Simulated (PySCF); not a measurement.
GaMe3 (C₃H₉Ga).

Level of theory: PBE/aug-cc-pVDZ (PySCF), at a geometry from GFN2-xTB. No frequency check shows the geometry to be a minimum. GFN2-xTB bond lengths at metals and heavier atoms can be off by up to 0.1 Å and shapes distorted, which carries into these values.

Coordinates in Å:

```
Ga1     -0.0004    0.0000   -0.0021
C2       1.1310    1.7049    0.0015
H3       2.1993    1.4793   -0.0564
H4       0.9596    2.2859    0.9126
H5       0.8755    2.3506   -0.8437
C6      -2.0414    0.1267    0.0015
H7      -2.4588   -0.3123    0.9126
H8      -2.4728   -0.4174   -0.8437
H9      -2.3802    1.1646   -0.0564
C10      0.9116   -1.8316    0.0015
H11      0.1821   -2.6440   -0.0564
H12      1.5005   -1.9736    0.9126
H13      1.5986   -1.9332   -0.8437
```

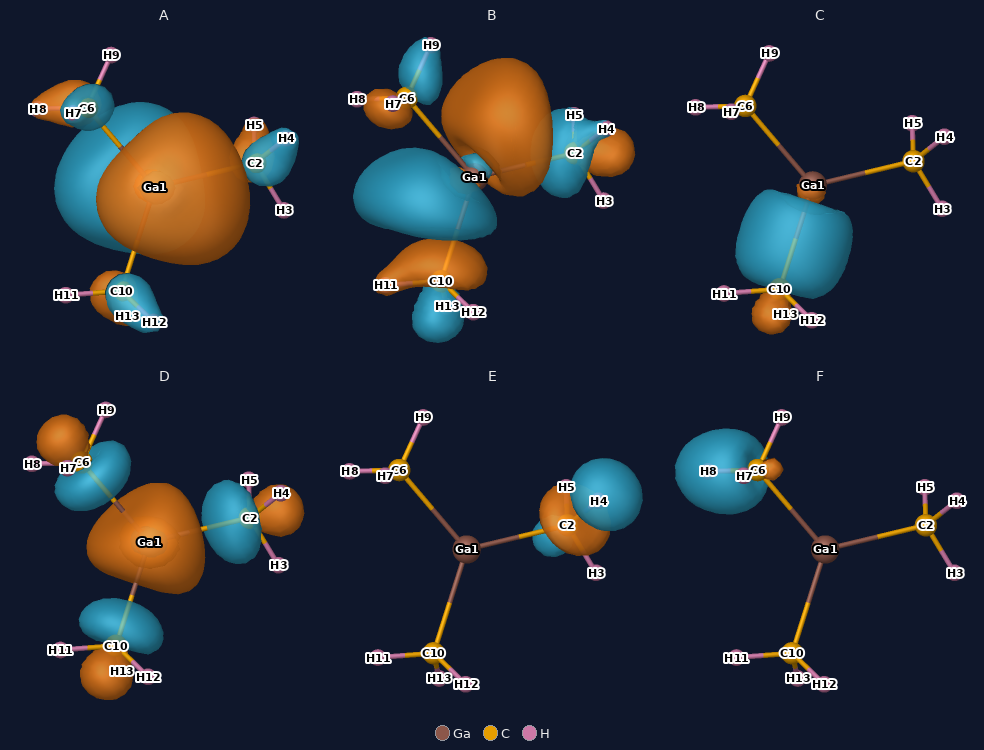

Intrinsic bond orbitals (IBO), occupied and valence-virtual; each surface holds about 70 % of the orbital's density. Energies are diagonal elements of the Fock matrix.

Identify each orbital.

By panel:
- A: empty orbital on Ga1 (Ga1 95 %; −1.2 eV)
- B: σ* orbital Ga1–C10, mostly on Ga1 (Ga1 73 %, C10 13 %, C2 12 %; 4.9 eV)
- C: σ bond C10–Ga1 (C10 65 %, Ga1 34 %; −8.7 eV)
- D: antibonding multicentre orbital mainly over Ga1, C2, C10 and C6 (Ga1 48 %, C2 18 %, C10 18 %; 1.8 eV)
- E: σ* orbital H4–C2 (H4 57 %, C2 42 %; 8.3 eV)
- F: σ bond C6–H8 (C6 57 %, H8 42 %; −11.3 eV)

Timing: the PySCF run behind this (13 atoms in its input) took 35 s of wall time on one thread of Arm Neoverse V2. The host was shared with other jobs, which can slow a run.
